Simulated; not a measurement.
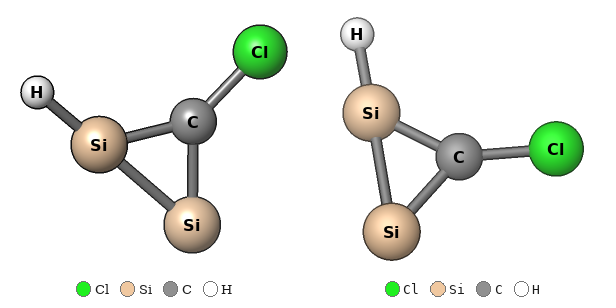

Two views of one molecule.

The computed structure is the end point of a PBE0-D4/def2-TZVP optimisation. No frequency run is at hand to confirm it as a minimum.

Count the atoms of each element.

Answer. CHClSi2, 5 atoms: 1 carbon, 1 hydrogen, 1 chlorine and 2 silicon.

Give the symmetry (Schoenflies symbol).

Answer. Cs.

The parts below concern this one geometry. Atoms keep their numbers from picture to picture.

## Shape

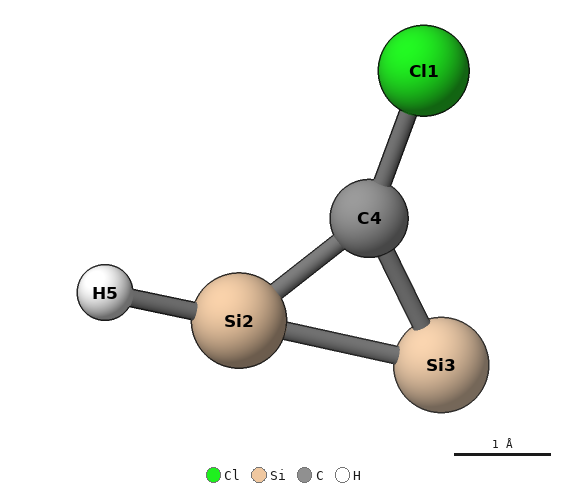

Numbered structure. No frequency run is at hand to confirm it as a minimum.

Give these bond angles: Si3–Si2–C4, Si3–Si2–H5, C4–Si2–H5, Si2–Si3–C4, Cl1–C4–Si2, Cl1–C4–Si3, Si2–C4–Si3.

| angle | degrees |
| --- | --- |
| Si3–Si2–C4 | 52.9 |
| Si3–Si2–H5 | 179.4 |
| C4–Si2–H5 | 127.7 |
| Si2–Si3–C4 | 48.9 |
| Cl1–C4–Si2 | 146.8 |
| Cl1–C4–Si3 | 135.0 |
| Si2–C4–Si3 | 78.2 |

## Charges

The questions are on Mulliken charges. No frequency run is at hand to confirm it as a minimum. Level of theory: RKS PBE0-D4/def2-TZVP.

Which atom carries the highest charge (most positive or least negative)?

Answer. Si3 (0.08 e).

And the lowest?

Answer. C4 (−0.12 e).

Give the Mulliken charges atom by atom.

| atom | value (e) |
| --- | --- |
| Cl1 | −0.06 |
| Si2 | 0.06 |
| Si3 | 0.08 |
| C4 | −0.12 |
| H5 | 0.03 |

## Electronic properties

No frequency run is at hand to confirm it as a minimum. Level of theory: RKS PBE0-D4/def2-TZVPP.

Give the LUMO energy (Kohn–Sham orbital) at this level.

Answer. −1.94 eV.

Estimate the HOMO energy (Kohn–Sham orbital).

Answer. −6.44 eV.

## Dipole moment

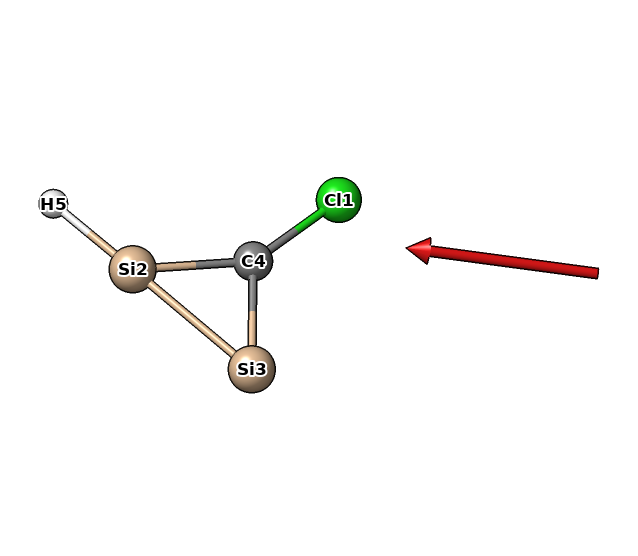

The arrow beside the molecule shows the direction of the dipole moment, from the negative to the positive end (its length means nothing). No frequency run is at hand to confirm it as a minimum. Method: RKS PBE0-D4/def2-TZVP.

How large is the dipole moment?

Answer. 1.67 D; it points from the side of Cl1 to the side of H5 (the outermost atoms at the two ends).

Mulliken values depend strongly on the basis set and can even reverse the polarity of a bond.

Wall times with 5 atoms in the input: PBE0-D4/def2-TZVPP, 2.7 s; PBE0-D4/def2-TZVP, 23 s. They ran on 2 threads of Arm Neoverse V1. Launch command: `dft run in.yaml --threads 2 --pin off --events-out ev --progress --plain --max-ram 4352MiB`. The times give a sense of scale, and aren't a controlled comparison. The hosts were shared with other jobs. The program was a development build.
